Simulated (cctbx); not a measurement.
# Bonding in the diffraction of CuPd

CuPd in the cubic space group Pm3̄m, with a = 3.018 Å. Static structure factors of the conventional cell, from a PBE density from GPAW (a 450 eV cutoff and 8 × 8 × 8 k-points), are set against those of free spherical atoms at the same places. The geometry is the one relaxed with PBE. The right panel gives the relative changes of the structure factors for X-rays and for electrons, without the weakest reflections.

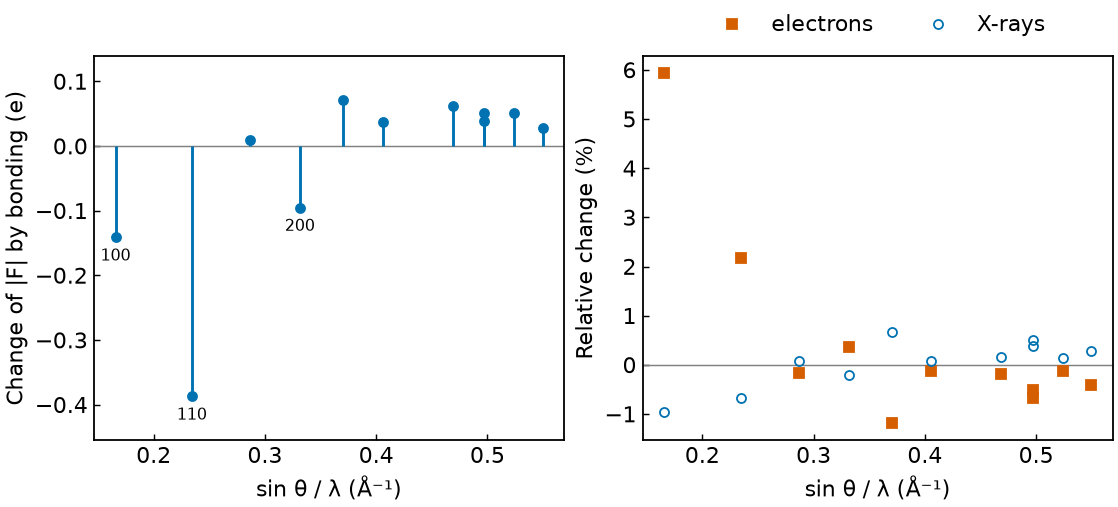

Among the reflections shown the largest change is on 110: |F| goes from 57.27 to 56.88 e, a change of −0.7 %. Past 0.33 Å⁻¹ no reflection shown changes by more than 0.10 e. The outer electrons, which bonding moves, are spread out in space, so they scatter to low angles; the compact cores rule the rest. Electrons feel the nuclei and the electrons together, and at low angles the two nearly cancel, so the same change of density weighs more: for electrons the structure factor of 100 changes by 5.9 %, for X-rays by −1.0 %.

The structure is taken as given: this run doesn't tell whether it is the form that the compound takes at room conditions.

Values given without a source come from calculations.

Wall times in the study that this comes from, which may hold more runs than are used here (CuPd), on shared hosts:

| program | run | level | atoms | k-mesh | cutoff | hardware | wall time |
| --- | --- | --- | --- | --- | --- | --- | --- |
| GPAW | SCF and density | PBE | 2 | 8×8×8 | 450 eV | 4 MPI ranks of Arm Neoverse V2 | 5.2 s |
| cctbx | structure factors | – | – | – | – | 1 thread of Arm Neoverse V2 | 0.23 s |

Each time is that of one step. Some steps read the files of earlier runs, which need not all be listed here.
